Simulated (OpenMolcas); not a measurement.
**C2Cl4 (tetrachloroethylene) at CCSD(T)/3-21G**

Aim: the vertical electron affinity of C2Cl4 (tetrachloroethylene) at CCSD(T)/3-21G, from 2 runs. 

The results are computed with OpenMolcas 26.06.

3 further runs of the same task are left out: 2 that didn't finish, 1 set aside as unsound or not needed.

### 1 The structure to begin with

C2Cl4 has 6 atoms, charge 0, and is taken as a singlet. As SMILES, `ClC(Cl)=C(Cl)Cl`. The shape is that of a GFN2-xTB optimisation.

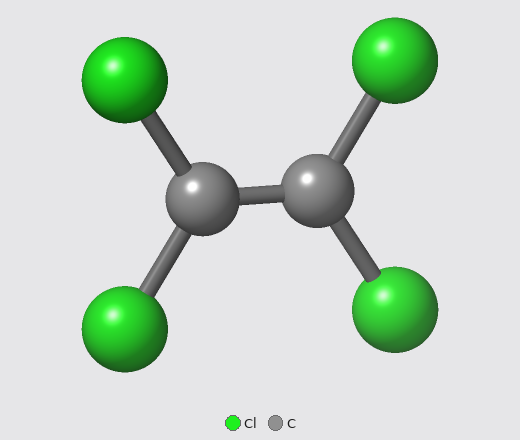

Viewed from a chosen angle; chlorine green, carbon grey.

### 2 A single-point energy at CCSD(T)/3-21G

Contents of job.inp:

```
* C2Cl4 CCSD(T)
>>> EXPORT MOLCAS_PRINT=2

&GATEWAY
 BasLib
 $CurrDir
 Coord
 6
 angstrom
 Cl      -0.703330      -2.024400       0.026040
 C       -0.587040      -0.316420       0.055860
 Cl      -2.062670       0.533500       0.232310
 C        0.587350       0.315980      -0.055350
 Cl       2.062820      -0.533130      -0.232300
 Cl       0.702870       2.024460      -0.026560
 Basis
 3-21G
 Group
 NoSym

&SEWARD

&SCF
 PrOrbitals
 1 1

&RASSCF
 FileOrb
 $Project.ScfOrb
 Spin
 1
 Nactel
 0 0 0
 Inactive
 40
 Ras2
 0
 OutOrbitals
 Canonical
 OrbListing
 Nothing

&MOTRA
 JobIph
 Frozen
 22

&CCSDT
 CCT
 Triples
 2
 Iterations
 50
 Extrapolation
 5 4
```

The basis set 3-21G is read from a file made from the Basis Set Exchange's data (not shown).

Started as:

```
$ export MOLCAS_MEM=1860
$ pymolcas job.inp > job.log
```

The program printed:

```text
--- Start Module: gateway ---
[...]
--- Stop Module: gateway /rc=_RC_ALL_IS_WELL_ ---
[...]
      Basis functions           70
[...]
       Convergence after  10 Iterations
[...]
::    Total SCF energy                              -1904.3995173416
[...]
      Total spin, S                                     0.0000000000
[...]
      Number of active orbitals                  0
[...]
      Spin quantum number                      0.0
[...]
      Active orbitals                            0
[...]
      Number of CSFs                             1
[...]
      Number of root(s) required                 1
[...]
      Convergence after  4 iterations
[...]
      Natural orbitals and occupation numbers for root  1
      ************************************************************************************************************************
      *                                                    Final results                                                     *
      ************************************************************************************************************************
[...]
::    RASSCF root number  1 Total energy:  -1904.39951734
[...]
      Total electronic charge=   80.000000
      Total            charge=   -0.000000
[...]
      Dipole Moment (debye):
      Origin of the operator (angstrom)=   -0.0000    0.0001   -0.0001
                   X=  1.2791E-03               Y= -2.1620E-03               Z= -3.8559E-04           Total=  2.5415E-03
      Quadrupole Moment (debye*angstrom):
[...]
--- Start Module: motra ---
[...]
      *** WARNING: Default frozen orbitals is overwritten by user input.
      *** Default values:  22
[...]
--- Stop Module: motra /rc=_RC_ALL_IS_WELL_ ---
--- Start Module: ccsdt ---
[...]
      Convergence after                    13  Iterations
      Total energy (diff) :   -1904.80053548      -0.00000003
[...]
 METHOD                       : CCSD+T(CCSD)+<T3(1)WT1> = CCSD(T)
[...]
       CCSD     =     -1904.8005354768554
[...]
--- Stop Module: ccsdt /rc=_RC_ALL_IS_WELL_ ---
[...]
```

It took 17 s on 1 thread of Arm Neoverse V1, shared host; peak memory 0.41 GiB.

### 3 The doublet anion, same level

Contents of job.input:

```
* C2Cl4 CCSD(T)
>>> EXPORT MOLCAS_PRINT=2
&GATEWAY
BasLib
$CurrDir
Coord
6
angstrom
Cl      -0.703330      -2.024400       0.026040
C       -0.587040      -0.316420       0.055860
Cl      -2.062670       0.533500       0.232310
C        0.587350       0.315980      -0.055350
Cl       2.062820      -0.533130      -0.232300
Cl       0.702870       2.024460      -0.026560
Basis
3-21G
Group
NoSym
&SEWARD
&SCF
UHF
Charge
-1
Spin
2
PrOrbitals
1 1
&RASSCF
FileOrb
$Project.UnaOrb
Spin
2
Nactel
1 0 0
Inactive
40
Ras2
1
OutOrbitals
Canonical
OrbListing
Nothing
&MOTRA
JobIph
Frozen
22
&CCSDT
CCT
Triples
3
Iterations
50
Extrapolation
5 4
```

The basis set 3-21G is read from a file made from the Basis Set Exchange's data (not shown).

Started as:

```
$ export MOLCAS_MEM=1860
$ pymolcas job.input > job.log
```

The program printed:

```text
--- Start Module: gateway ---
[...]
--- Stop Module: gateway /rc=_RC_ALL_IS_WELL_ ---
[...]
      Basis functions           70
[...]
       Convergence after  16 Iterations
[...]
::    Total SCF energy                              -1904.3554794977
[...]
      Total spin, S                                     0.5091694459
[...]
      Number of active orbitals                  1
[...]
      Spin quantum number                      0.5
[...]
      Active orbitals                            1
[...]
      Number of CSFs                             1
[...]
      Number of root(s) required                 1
[...]
      Convergence after  7 iterations
[...]
      printout of CI-coefficients larger than  0.05 for root  1
      energy=   -1904.350602
      conf/sym  1     Coeff  Weight
             1  u   1.00000 1.00000
      Natural orbitals and occupation numbers for root  1
      sym 1:   1.000000
      ************************************************************************************************************************
      *                                                    Final results                                                     *
[...]
::    RASSCF root number  1 Total energy:  -1904.35060207
[...]
      Total electronic charge=   81.000000
      Total            charge=   -1.000000
[...]
      Dipole Moment (debye):
      Origin of the operator (angstrom)=   -0.0000    0.0001   -0.0001
                   X=  1.0478E-03               Y= -2.1124E-03               Z= -2.4568E-03           Total=  3.4053E-03
      Center of Charge (angstrom)
[...]
--- Start Module: motra ---
[...]
      *** WARNING: Default frozen orbitals is overwritten by user input.
      *** Default values:  22
[...]
--- Stop Module: motra /rc=_RC_ALL_IS_WELL_ ---
--- Start Module: ccsdt ---
[...]
      Convergence after                    10  Iterations
      Total energy (diff) :   -1904.72555698       0.00000009
[...]
 METHOD                       : CCSD+T(CCSD)+<T3(1)WT1>+<T3(1)UT2> = CCSD(T)
[...]
       CCSD     =     -1904.7255569836198
[...]
--- Stop Module: ccsdt /rc=_RC_ALL_IS_WELL_ ---
[...]
```

Wall time 18 s (1 thread of Arm Neoverse V1, shared host); peak memory 0.41 GiB.

### 4 Results

Level: CCSD(T)/3-21G, 22 core orbitals frozen.

| quantity | value |
| --- | --- |
| singlet C2Cl4: total energy | -1904.81316 Eh |
| singlet C2Cl4: dipole moment (mean-field density) | 0.00 D |
| singlet C2Cl4: HOMO energy (Hartree–Fock orbitals) | -10.36 eV |
| singlet C2Cl4: LUMO energy (Hartree–Fock orbitals) | 2.74 eV |
| singlet C2Cl4: HOMO–LUMO gap (Hartree–Fock orbitals) | 13.09 eV |
| singlet C2Cl4: correlation energy (22 core orbitals frozen) | -413.6 mEh |
| singlet C2Cl4: (T) correction | -12.62 mEh |
| doublet anion: total energy | -1904.73492 Eh |
| doublet anion: (T) correction | -9.37 mEh |
| vertical electron affinity (to the doublet anion) | -2.129 eV |

In words: The anion lies 2.13 eV (49 kcal/mol) above the neutral: the electron isn't bound at this level, and such a value depends on the basis. Without diffuse functions anions come out too high. The triples (singlet C2Cl4) make up 3.1 % of the correlation energy.
